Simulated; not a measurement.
# CHClI: rigid scan of one bond length

The task is a rigid scan of one bond length, for CHClI.

All numbers are computed with an electronic-structure code through its Python package. Level of theory: B3LYP+D4/def2-SVP.

### 1 Starting point

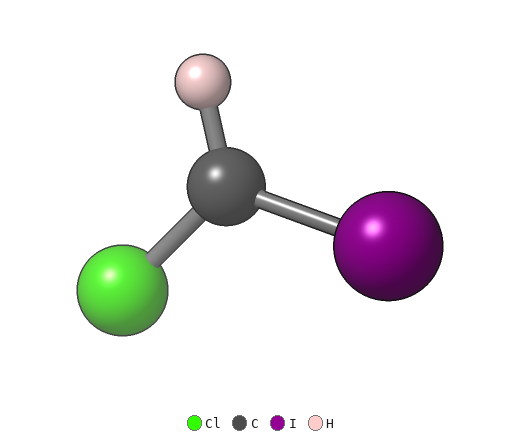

The starting structure, viewed from a chosen angle; chlorine green, carbon dark grey, iodine purple, hydrogen pink.

Input file chcli.xyz:

```xyz
4

Cl   -1.51370    0.08040   -0.57490
C     0.05330    0.15700   -0.04620
I     0.88230   -1.40720    0.83930
H     0.63360    1.10950   -0.23860
```

### 2 The code

scan_chcli.py

```python
"""Stretching a bond of CHClI, the rest held rigid."""

import dft as az
import numpy as np

geometry = az.Crystal.molecule_from_extxyz("chcli.xyz")

symbols = [site.symbol for site in geometry.cartesian_sites]
start = np.array([site.position_ang for site in geometry.cartesian_sites])
axis = (start[2] - start[1]) / np.linalg.norm(start[2] - start[1])
moving = [2]
lengths, energies = [1.742, 1.821, 1.9, 1.979, 2.059, 2.138, 2.217, 2.336], []
for length in lengths:
    xyz = start.copy()
    xyz[moving] += (length - np.linalg.norm(start[2] - start[1])) * axis
    point = az.Crystal.molecule()
    for symbol, place in zip(symbols, xyz):
        point = point.atom(symbol, place.tolist())
    calc = (
        point.calculation()
        .basis(gaussian="def2-SVP")
        .functional("b3lyp", dispersion="d4")
        .spin("collinear", total=1)
    )
    rep = calc.run(threads=1).report
    energies.append(rep["free_energy_ev"])
    print(f"r = {length:6.3f} A  E = {energies[-1]:.5f} eV  <S^2> = {abs(rep['mean_field']['state']['spin_squared']):.3f}")

# quartic fit about the minimum
fit = np.polynomial.Polynomial.fit(lengths, np.array(energies) - min(energies), 4).convert()
roots = [r.real for r in fit.deriv().roots() if abs(r.imag) < 1e-9 and fit.deriv(2)(r.real) > 0]
r_e = min(roots, key=lambda r: abs(r - lengths[int(np.argmin(energies))]))
print(f"minimum of the fit at {r_e:.4f} A, force constant {fit.deriv(2)(r_e):.2f} eV/A^2")
```

### 3 The run

On the command line:

```sh
python scan_chcli.py
```

Output:

```text
r =  1.742 A  E = -21671.53317 eV  <S^2> = 0.754
r =  1.821 A  E = -21672.32344 eV  <S^2> = 0.754
r =  1.900 A  E = -21672.80058 eV  <S^2> = 0.754
r =  1.979 A  E = -21673.05369 eV  <S^2> = 0.755
r =  2.059 A  E = -21673.14823 eV  <S^2> = 0.755
r =  2.138 A  E = -21673.12968 eV  <S^2> = 0.756
r =  2.217 A  E = -21673.03452 eV  <S^2> = 0.757
r =  2.336 A  E = -21672.79985 eV  <S^2> = 0.759
minimum of the fit at 2.0810 A, force constant 15.48 eV/A^2
```

It took 25 s on 1 thread of Arm Neoverse V2, shared host; peak memory 0.24 GiB.

Lines on the test bed's own set-up are left out of the output.

### 4 Run by run

The 8 runs, in the order started:

| run | distance (Å) | energy from run 5 (eV) | <S²> | SCF cycles | CPU time (s) |
| --- | --- | --- | --- | --- | --- |
| 1 | 1.74 | 1.6151 | 0.75 | 17 | 3 |
| 2 | 1.82 | 0.8248 | 0.75 | 18 | 3 |
| 3 | 1.90 | 0.3477 | 0.75 | 18 | 3 |
| 4 | 1.98 | 0.0945 | 0.75 | 18 | 3 |
| 5 | 2.06 | 0.0000 | 0.76 | 18 | 3 |
| 6 | 2.14 | 0.0186 | 0.76 | 19 | 3 |
| 7 | 2.22 | 0.1137 | 0.76 | 20 | 3.2 |
| 8 | 2.34 | 0.3484 | 0.76 | 19 | 3.1 |

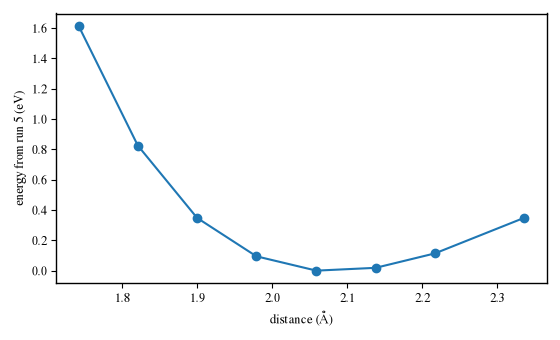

Energy against distance; lines join the points.

### 5 Summary of results

| quantity | value |
| --- | --- |
| bond length at the fit's minimum | 2.0810 Å |
| runs compared | 8 |
| range of energy | 1.615 eV |
| lowest point, distance (Å) | 2.06 |

In words: The lowest point, at 2.06, lies inside the range. The ends stand 1.62 and 0.348 eV above it. The distance scanned is the script's pair 1, 2. Reading the output:
- The rest of the molecule is held rigid at a force-field or estimated start geometry, and the basis set is modest; single-reference methods fail as a bond breaks.
- def2 sets replace the cores of elements past krypton by effective core potentials.
- The species is open-shell (spin multiplicity 2).
- b3lyp holds the VWN-RPA fit, as in Gaussian; the form of ORCA and Turbomole is b3lyp5.
